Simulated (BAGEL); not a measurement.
# UHF/6-31G(d) (density fitting with qzvpp-jkfit, spherical functions) run of BPNH3Cl (SMILES [NH]B(P)Cl)

What is the vertical doublet–quartet gap of BPNH3Cl at UHF/6-31G* (density fitting with qzvpp-jkfit, spherical functions)? 

The results are computed with BAGEL 1.2.2.

32 further runs of the same task are left out: 32 set aside as unsound or not needed.

## (1) The structure to begin with

BPNH3Cl: 7 atoms, total charge 0, spin state doublet. SMILES: `[NH]B(P)Cl`. The coordinates come from a GFN2-xTB relaxation. This is one conformer, not always the lowest.

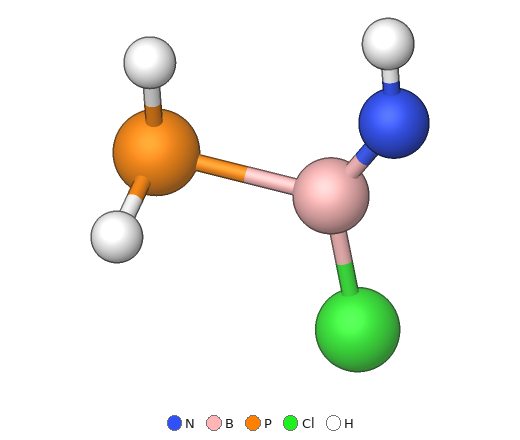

The structure, seen from a chosen angle (nitrogen blue, boron pink, phosphorus orange, chlorine green, hydrogen white).

## (2) A single-point energy at UHF/6-31G(d) (density fitting with qzvpp-jkfit, spherical functions)

Contents of hf.json:

```json
{ "bagel": [

{
  "title": "molecule",
  "basis": "6-31gs.json",
  "df_basis": "qzvpp-jkfit",
  "angstrom": true,
  "geometry": [
    { "atom": "N", "xyz": [      -0.785510,       1.082410,      -0.724090 ] },
    { "atom": "B", "xyz": [      -0.724020,      -0.173150,      -0.395960 ] },
    { "atom": "P", "xyz": [       0.585420,      -0.644320,       1.113380 ] },
    { "atom": "Cl", "xyz": [      -1.425810,      -1.604560,      -1.018610 ] },
    { "atom": "H", "xyz": [      -0.456680,       1.970710,      -0.416170 ] },
    { "atom": "H", "xyz": [       1.270710,       0.566250,       1.185630 ] },
    { "atom": "H", "xyz": [       1.535900,      -1.197350,       0.255820 ] }
  ]
},

{
  "title": "uhf",
  "nopen": 1
},

{
  "title": "print",
  "file": "orbitals.molden",
  "orbitals": true
}

]}
```

The basis set 6-31G* is read from a file made from the Basis Set Exchange's data (not shown).

Launch:

```
$ BAGEL_NUM_THREADS=1 BAGEL hf.json > hf.out
```

Standard output:

```text
* using 1 threads per process

  ===============================================================
  ===============================================================

  *** Geometry ***

  { "atom" : "N", "xyz" : [     -1.484399,      2.045458,     -1.368332 ] },
  { "atom" : "B", "xyz" : [     -1.368200,     -0.327206,     -0.748256 ] },
  { "atom" : "P", "xyz" : [      1.106283,     -1.217588,      2.103983 ] },
  { "atom" : "Cl", "xyz" : [     -2.694390,     -3.032179,     -1.924894 ] },
  { "atom" : "H", "xyz" : [     -0.863000,      3.724102,     -0.786447 ] },
  { "atom" : "H", "xyz" : [      2.401294,      1.070057,      2.240516 ] },
  { "atom" : "H", "xyz" : [      2.902430,     -2.262664,      0.483430 ] },

  Number of auxiliary basis functions:      462

  Since a DF basis is specified, we compute 2- and 3-index integrals:
    o Being stored without compression. Storage requirement is 0.018 GB

  Number of basis functions:       70
  Number of electrons      :       47

    * METHOD: MOLECULE                             0.21

  *** Open-shell HF ***

  === Nuclear Repulsion ===
   176.8321595676

      * DIIS with orbital gradients will be used.

  === UHF iteration (6-31gs.json) ===
      0       -880.79028412          0.04623160           0.12
      1       -880.87459730          0.04357548           0.12
      2       -880.93024850          0.03548295           0.12
      3       -881.05997960          0.00282671           0.12
      4       -881.06745194          0.00236987           0.12
      5       -881.07142041          0.00212624           0.12
      6       -881.07881494          0.00117880           0.12
      7       -881.08108766          0.00043929           0.12
      8       -881.08135757          0.00035039           0.12
      9       -881.08146909          0.00030084           0.12
     10       -881.08151904          0.00017337           0.12
     11       -881.08155238          0.00009347           0.12
     12       -881.08157590          0.00007433           0.12
     13       -881.08159120          0.00005282           0.12
     14       -881.08159952          0.00003031           0.12
     15       -881.08160341          0.00001422           0.12
     16       -881.08160430          0.00000508           0.12
     17       -881.08160447          0.00000348           0.12
     18       -881.08160456          0.00000256           0.12
     19       -881.08160463          0.00000090           0.12
     20       -881.08160463          0.00000045           0.12
     21       -881.08160463          0.00000035           0.12
     22       -881.08160463          0.00000031           0.12
     23       -881.08160463          0.00000024           0.12
     24       -881.08160463          0.00000015           0.12
     25       -881.08160463          0.00000009           0.12
     26       -881.08160463          0.00000007           0.12
     27       -881.08160463          0.00000004           0.12
     28       -881.08160463          0.00000002           0.12
     29       -881.08160463          0.00000001           0.12
     30       -881.08160463          0.00000001           0.12
    * SCF iteration converged.

    * S^2 (UHF) is 0.7856

    * Permanent dipole moment:
           (   -0.279884,    -1.082312,     0.067886) a.u.

    * METHOD: UHF                                  3.93

    * METHOD: PRINT                                0.01

  ===============================================================
```

Wall time 4.5 s (1 thread of Arm Neoverse V2, shared host); peak memory 0.098 GiB.

## (3) The quartet at the same level

Contents of job.json:

```json
{ "bagel": [

{
  "title": "molecule",
  "basis": "6-31gs.json",
  "df_basis": "qzvpp-jkfit",
  "angstrom": "true",
  "geometry": [
    { "atom": "N", "xyz": [   -0.785510,    1.082410,   -0.724090 ] },
    { "atom": "B", "xyz": [   -0.724020,   -0.173150,   -0.395960 ] },
    { "atom": "P", "xyz": [    0.585420,   -0.644320,    1.113380 ] },
    { "atom": "Cl", "xyz": [   -1.425810,   -1.604560,   -1.018610 ] },
    { "atom": "H", "xyz": [   -0.456680,    1.970710,   -0.416170 ] },
    { "atom": "H", "xyz": [    1.270710,    0.566250,    1.185630 ] },
    { "atom": "H", "xyz": [    1.535900,   -1.197350,    0.255820 ] }
  ]
},
{ "title": "uhf", "nopen": 3 },
{ "title": "print", "file": "orbitals.molden", "orbitals": "true" }

]}
```

The basis set 6-31G* is read from a file made from the Basis Set Exchange's data (not shown).

Launch:

```
$ BAGEL_NUM_THREADS=1 BAGEL job.json > job.out
```

Standard output:

```text
* using 1 threads per process

  ===============================================================
  ===============================================================

  *** Geometry ***

  { "atom" : "N", "xyz" : [     -1.484399,      2.045458,     -1.368332 ] },
  { "atom" : "B", "xyz" : [     -1.368200,     -0.327206,     -0.748256 ] },
  { "atom" : "P", "xyz" : [      1.106283,     -1.217588,      2.103983 ] },
  { "atom" : "Cl", "xyz" : [     -2.694390,     -3.032179,     -1.924894 ] },
  { "atom" : "H", "xyz" : [     -0.863000,      3.724102,     -0.786447 ] },
  { "atom" : "H", "xyz" : [      2.401294,      1.070057,      2.240516 ] },
  { "atom" : "H", "xyz" : [      2.902430,     -2.262664,      0.483430 ] },

  Number of auxiliary basis functions:      462

  Since a DF basis is specified, we compute 2- and 3-index integrals:
    o Being stored without compression. Storage requirement is 0.018 GB

  Number of basis functions:       70
  Number of electrons      :       47

    * METHOD: MOLECULE                             0.21

  *** Open-shell HF ***

  === Nuclear Repulsion ===
   176.8321595676

      * DIIS with orbital gradients will be used.

  === UHF iteration (6-31gs.json) ===
      0       -880.40265504          0.05019500           0.13
      1       -879.87296165          0.07951940           0.12
      2       -879.34758812          0.10028456           0.12
      3       -880.78885488          0.00706478           0.13
      4       -880.82833964          0.00499111           0.12
      5       -880.85085876          0.00353176           0.12
      6       -880.86540292          0.00227115           0.12
      7       -880.87097801          0.00153612           0.13
      8       -880.87463446          0.00090266           0.12
      9       -880.87589078          0.00073325           0.12
     10       -880.87691683          0.00059446           0.12
     11       -880.87742929          0.00044386           0.12
     12       -880.87783816          0.00036953           0.12
     13       -880.87821245          0.00025454           0.12
     14       -880.87843357          0.00014527           0.12
     15       -880.87848606          0.00009623           0.12
     16       -880.87851273          0.00007652           0.12
     17       -880.87852332          0.00005617           0.12
     18       -880.87852910          0.00003799           0.12
     19       -880.87853215          0.00002926           0.12
     20       -880.87853428          0.00002207           0.12
     21       -880.87853504          0.00001751           0.12
     22       -880.87853553          0.00001394           0.12
     23       -880.87853596          0.00001095           0.13
     24       -880.87853629          0.00000724           0.12
     25       -880.87853645          0.00000458           0.12
     26       -880.87853648          0.00000351           0.12
     27       -880.87853652          0.00000232           0.12
     28       -880.87853653          0.00000136           0.12
     29       -880.87853653          0.00000099           0.12
     30       -880.87853653          0.00000072           0.12
     31       -880.87853653          0.00000052           0.12
     32       -880.87853654          0.00000043           0.12
     33       -880.87853654          0.00000035           0.12
     34       -880.87853654          0.00000027           0.12
     35       -880.87853654          0.00000018           0.12
     36       -880.87853654          0.00000014           0.12
     37       -880.87853654          0.00000010           0.12
     38       -880.87853654          0.00000007           0.12
     39       -880.87853654          0.00000005           0.12
     40       -880.87853654          0.00000003           0.12
     41       -880.87853654          0.00000002           0.12
     42       -880.87853654          0.00000001           0.12
     43       -880.87853654          0.00000001           0.12
     44       -880.87853654          0.00000001           0.12
    * SCF iteration converged.

    * S^2 (UHF) is 3.8046

    * Permanent dipole moment:
           (   -1.151678,    -1.134060,    -0.805853) a.u.

    * METHOD: UHF                                  5.70

    * METHOD: PRINT                                0.01

  ===============================================================
```

Run time: 6.3 s. Hardware: 1 thread of Arm Neoverse V2, shared host; peak memory 0.097 GiB.

## (4) Results

Level: UHF/6-31G* (density fitting with qzvpp-jkfit, spherical functions).

| quantity | value |
| --- | --- |
| doublet: total energy | -881.08160 Eh |
| doublet: dipole moment | 2.85 D |
| doublet: ⟨S²⟩ | 0.786 |
| quartet: total energy | -880.87854 Eh |
| quartet: dipole moment | 4.59 D |
| quartet: ⟨S²⟩ | 3.805 |
| vertical energy of the quartet above the doublet | 5.526 eV |

**Reading.** At this shape the quartet lies 5.53 eV (533 kJ/mol) above the doublet.
